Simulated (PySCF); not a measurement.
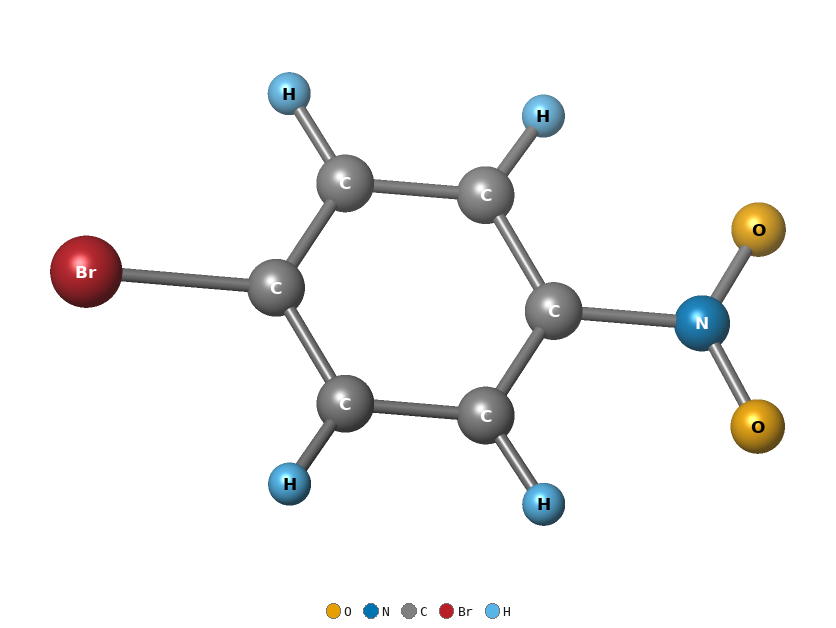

Rendered structure (ball-and-stick style).

The geometry was computed by an optimisation with PBE0-D3(BJ)/def2-SVP. No frequency run is at hand to confirm it as a minimum.

Question: Count the atoms of each element.

Answer: C6H4BrNO2, 14 atoms: 6 carbon, 4 hydrogen, 1 bromine, 1 nitrogen and 2 oxygen.

Question: Name some functional groups or characteristic bonds that it holds.

Answer: Among them: C–Br bond.

Question: Describe its rings.

Answer: Independent rings (smallest set): 1 of 6 members, 1 of them aromatic.

Question: Count the bonded pairs by element.

Answer: 6 C–C, 4 C–H, 2 N–O, 1 C–N, 1 C–Br.

Cost: the PBE0-D3(BJ)/def2-SVP geometry optimisation behind this (14 atoms in its input) needed 1.8 min on one thread of Intel Xeon 6975P-C, with a peak memory of 0.83 GiB. The host was shared with other jobs, which can slow a run.
